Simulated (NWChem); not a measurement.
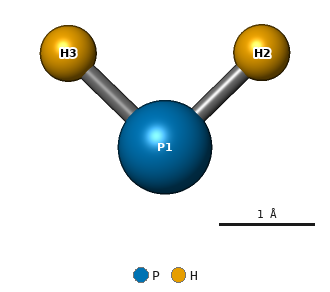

*The structure (ball-and-stick view, seen on its broad side; atoms are numbered from 1 in the order of the input).*

Bond lengths as drawn: H–P 1.42 Å.

PH₂: single-point calculation

- system: PH₂, multiplicity 4, SMILES [PH2]
- method: MP2/cc-pVTZ, UHF (NWChem 7.3.0)

The geometry is that of the parent species in another charge or spin state. The geometry comes from this level: PBE0-D4/def2-TZVP.

**The program's output**
```
Northwest Computational Chemistry Package (NWChem) 7.3.0
             --------------------------------------------------------

           Job information
           ---------------

    nwchem branch   = 7.3.0
    use scalapack   = T
    input           = run.nw
    prefix          = run.
    data base       = ./run.db
    status          = startup
    nproc           =        1

           Memory information
           ------------------

    heap     =     72089594 doubles =      550.0 Mbytes
    stack    =     72089599 doubles =      550.0 Mbytes
    global   =    144179200 doubles =     1100.0 Mbytes (distinct from heap & stack)
    total    =    288358393 doubles =     2200.0 Mbytes
    verify   = yes
    hardfail = no

           Directory information
           ---------------------

  0 permanent = .
  0 scratch   = .

                                NWChem Input Module
                                -------------------

 Scaling coordinates for geometry "geometry" by  1.889725989
 (inverse scale =  0.529177249)

                             Geometry "geometry" -> ""
                             -------------------------

 Output coordinates in angstroms (scale by  1.889725989 to convert to a.u.)

  No.       Tag          Charge          X              Y              Z
 ---- ---------------- ---------- -------------- -------------- --------------
    1 P                   15.0000     0.52573000    -0.30937000     0.25821000
    2 H                    1.0000     0.11464000     1.05149000     0.17675000
    3 H                    1.0000    -0.64037000    -0.74212000    -0.43497000

      Atomic Mass
      -----------

      P                 30.973760
      H                  1.007825

 Effective nuclear repulsion energy (a.u.)      11.4083865089

            Nuclear Dipole moment (a.u.)
            ----------------------------
        X                 Y               Z
 ---------------- ---------------- ----------------
    13.9087990157    -8.1847434072     6.8312271679

            XYZ format geometry
            -------------------
     3
 geometry
 P                     0.52573000    -0.30937000     0.25821000
 H                     0.11464000     1.05149000     0.17675000
 H                    -0.64037000    -0.74212000    -0.43497000

 ==============================================================================
                                internuclear distances
 ------------------------------------------------------------------------------
       center one      |      center two      | atomic units |  angstroms
 ------------------------------------------------------------------------------
    2 H                |   1 P                |     2.69083  |     1.42393
    3 H                |   1 P                |     2.69083  |     1.42392
 ------------------------------------------------------------------------------
                         number of included internuclear distances:          2
 ==============================================================================

 ==============================================================================
                                 internuclear angles
 ------------------------------------------------------------------------------
        center 1       |       center 2       |       center 3       |  degrees
 ------------------------------------------------------------------------------
    2 H                |   1 P                |   3 H                |    91.50
 ------------------------------------------------------------------------------
                            number of included internuclear angles:          1
 ==============================================================================

 Summary of "ao basis" -> "" (spherical)
 ------------------------------------------------------------------------------
       Tag                 Description            Shells   Functions and Types
 ---------------- ------------------------------  ------  ---------------------
 *                          cc-pVTZ                   on all atoms

                      Basis "ao basis" -> "ao basis" (spherical)
                      -----
  [basis functions not shown]

 Summary of "ao basis" -> "ao basis" (spherical)
 ------------------------------------------------------------------------------
       Tag                 Description            Shells   Functions and Types
 ---------------- ------------------------------  ------  ---------------------
 P                          cc-pVTZ                 12       34   5s4p2d1f
 H                          cc-pVTZ                  6       14   3s2p1d

                                 NWChem SCF Module
                                 -----------------

  ao basis        = "ao basis"
  functions       =    62
  atoms           =     3
  alpha electrons =    10
  beta  electrons =     7
  charge          =   0.00
  wavefunction    = UHF
  input vectors   = atomic
  output vectors  = ./run.movecs
  use symmetry    = F
  symmetry adapt  = F

 Summary of "ao basis" -> "ao basis" (spherical)
 ------------------------------------------------------------------------------
       Tag                 Description            Shells   Functions and Types
 ---------------- ------------------------------  ------  ---------------------
 P                          cc-pVTZ                 12       34   5s4p2d1f
 H                          cc-pVTZ                  6       14   3s2p1d

 Forming initial guess at       0.0s

      Superposition of Atomic Density Guess
      -------------------------------------

 Sum of atomic energies:        -341.65703071

      Non-variational initial energy
      ------------------------------

 Total energy =    -341.685252
 1-e energy   =    -494.798769
 2-e energy   =     141.705131
 HOMO         =      -0.194637
 LUMO         =       0.092124

 Starting SCF solution at       0.4s

 ----------------------------------------------
         Quadratically convergent UHF

 Convergence threshold     :          1.000E-08
 Maximum no. of iterations :           80
 Integral*density screening:          1.000E-10
 ----------------------------------------------

              iter       energy          gnorm     gmax       time
             ----- ------------------- --------- --------- --------
                 1     -341.6408070388  3.51D-01  1.22D-01      0.7
                 2     -341.6759338815  1.30D-01  5.15D-02      1.1
                 3     -341.6826658283  7.44D-03  2.69D-03      2.6
                 4     -341.6826902614  4.72D-05  1.22D-05      4.5
                 5     -341.6826902621  1.16D-09  4.13D-10      9.0

       Final UHF  results
       ------------------

         Total SCF energy =   -341.682690262095
      One electron energy =   -494.559661913706
      Two electron energy =    141.468585142755
 Nuclear repulsion energy =     11.408386508856

                       Sz =      1.5000
                 Sz(Sz+1) =      3.7500
                      S^2 =      3.7615

        Time for solution =      8.6s

          Final alpha eigenvalues
          -----------------------

              1
    1  -80.0192
    2   -7.5564
    3   -5.4614
    4   -5.4532
    5   -5.4491
    6   -0.9136
    7   -0.5765
    8   -0.5523
    9   -0.4194
   10   -0.1818
   11    0.1232
   12    0.2886
   13    0.2907
   14    0.3561
   15    0.3563
   16    0.3746
   17    0.3762
   18    0.3788
   19    0.4363
   20    0.5458

          Final beta eigenvalues
          ----------------------

              1
    1  -80.0015
    2   -7.5326
    3   -5.4266
    4   -5.4246
    5   -5.4202
    6   -0.7488
    7   -0.4853
    8   -0.0205
    9    0.0402
   10    0.1659
   11    0.2047
   12    0.3140
   13    0.3632
   14    0.4386
   15    0.4488
   16    0.4729
   17    0.4830
   18    0.4961
   19    0.5363
   20    0.5831

 center of mass
 --------------
 x =   0.90243282 y =  -0.53104377 z =   0.44322537

 moments of inertia (a.u.)
 ------------------
           8.931655548837           0.036303049880          -2.895330030302
           0.036303049880           6.915826712915          -0.759685474954
          -2.895330030302          -0.759685474954          12.473036484135

  Mulliken analysis of the total density
  --------------------------------------

    Atom       Charge   Shell Charges
 -----------   ------   -------------------------------------------------------
    1 P   15    14.94   2.00  1.91  0.15  0.97  0.46  5.75  0.55  1.80  0.99  0.11  0.24  0.01
    2 H    1     1.03   0.24  0.53  0.23  0.01  0.02  0.00
    3 H    1     1.03   0.24  0.53  0.23  0.01  0.02  0.00

  Mulliken analysis of the alpha density
  --------------------------------------

    Atom       Charge   Shell Charges
 -----------   ------   -------------------------------------------------------
    1 P   15     8.70   1.00  0.96  0.08  0.57  0.27  2.88  0.37  1.43  0.86  0.08  0.19  0.01
    2 H    1     0.65   0.15  0.33  0.16  0.00  0.01  0.00
    3 H    1     0.65   0.15  0.33  0.16  0.00  0.01  0.00

   Mulliken analysis of the beta density
   -------------------------------------

    Atom       Charge   Shell Charges
 -----------   ------   -------------------------------------------------------
    1 P   15     6.24   1.00  0.95  0.07  0.40  0.18  2.87  0.19  0.37  0.13  0.03  0.05  0.01
    2 H    1     0.38   0.09  0.20  0.07  0.00  0.01  0.00
    3 H    1     0.38   0.09  0.20  0.07  0.00  0.01  0.00

   Mulliken analysis of the spin density
   -------------------------------------

    Atom       Charge   Shell Charges
 -----------   ------   -------------------------------------------------------
    1 P   15     2.46   0.00  0.01  0.00  0.17  0.09  0.01  0.18  1.07  0.73  0.05  0.15  0.00
    2 H    1     0.27   0.05  0.13  0.08  0.00  0.00  0.00
    3 H    1     0.27   0.05  0.13  0.08  0.00  0.00  0.00

       Multipole analysis of the density wrt the origin
       ------------------------------------------------

     L   x y z        total         alpha         beta         nuclear
     -   - - -        -----         -----         ----         -------
     0   0 0 0     -0.000000    -10.000000     -7.000000     17.000000

     1   1 0 0      0.032790     -8.632897     -5.243112     13.908799
     1   0 1 0     -0.019304      5.080081      3.085358     -8.184743
     1   0 0 1      0.016104     -4.240003     -2.575120      6.831227

     2   2 0 0    -11.625513    -19.864517     -8.077533     16.316538
     2   1 1 0     -0.425745      4.472483      1.686465     -6.584693
     2   1 0 1     -0.458994     -5.773150     -3.024405      8.338562
     2   0 2 0    -12.683028    -16.360473     -7.364358     11.041803
     2   0 1 1     -0.430115      1.642924      0.389515     -2.462555
     2   0 0 2    -11.181204    -11.608957     -3.930821      4.358575

                   NWChem MP2 Semi-direct Energy/Gradient Module
                   ---------------------------------------------

  Basis functions       =     62
  Molecular orbitals    =     62
  Frozen core           =      5
  Frozen virtuals       =      0
  Active alpha occupied =      5
  Active beta occupied  =      2
  Active alpha virtual  =     52
  Active beta virtual   =     55
  Use MO symmetry       = F
  Use skeleton AO sym   = F

  AO/Fock/Back tols     =   1.0D-11  1.0D-11  1.0D-11

 GA uses MA = F    GA memory limited = T

 Available:
  local mem=  1.26D+08
 global mem=  1.44D+08
 local disk=  0.00D+00
   1 passes of   5:        4194304                      20836                   1733099.
   1 passes of   5: M    126153380           G      144171512           F     121959076.

 Semi-direct pass number   1 of   1  for UHF alpha       at        9.0s
 Done moints_semi at       10.0s
 Done maket at       10.0s
 Done multipass loop at       10.0s

 GA uses MA = F    GA memory limited = T

 Available:
  local mem=  1.26D+08
 global mem=  1.44D+08
 local disk=  0.00D+00
   1 passes of   2:        4194304                      13339                    737069.
   1 passes of   2: M    126153380           G      144171512           F     121959076.

 Semi-direct pass number   1 of   1  for UHF beta        at       10.1s
 Done moints_semi at       11.0s
 Done maket at       11.1s
 Done multipass loop at       11.1s

          -------------------------------------------
          SCF energy                -341.682690262095
          Correlation energy          -0.114083197114
          Singlet pairs                0.000000000000
          Triplet pairs                0.000000000000
          Total MP2 energy          -341.796773459209
          -------------------------------------------

          ---------------------------------------------------
                    Spin Component Scaled (SCS) MP2
          Same spin pairs                     -0.025803537840
          Same spin scaling factor             0.333333333333
          Opposite spin pairs                 -0.088279659273
          Opposite spin scaling fact.          1.200000000000
          SCS-MP2 correlation energy          -0.114536770408
          Total SCS-MP2 energy              -341.797227032503
          ---------------------------------------------------

 -----------------------
 Task  times  cpu:       11.0s     wall:       11.0s
 Total times  cpu:       11.1s     wall:       11.1s
```

This output came from the following input.

**Input file**
```
START run
memory 2200 mb
GEOMETRY units angstrom noautosym nocenter noautoz
  P        0.525730      -0.309370       0.258210
  H        0.114640       1.051490       0.176750
  H       -0.640370      -0.742120      -0.434970
END
BASIS spherical bse
  * library cc-pVTZ
END
SCF
  quartet
  uhf
  thresh 1e-08
  maxiter 80
  noprint "final vectors analysis"
END
MP2
  freeze core 5
  tight
END
TASK mp2 energy
```

Launch command:
```bash
nwchem run.nw > run.out
```

**Results in brief**

- outcome: converged
- total energy: −341.796773 hartree
- SCF energy: −341.682690 hartree
- correlation energy: −0.114083 hartree
- basis functions: 62
- ⟨S²⟩: 3.761
- hardware: 1 thread of Intel Xeon (Granite Rapids), 32 GiB of memory available, shared host
- wall time: 12 s
- peak memory: 0.12 GiB
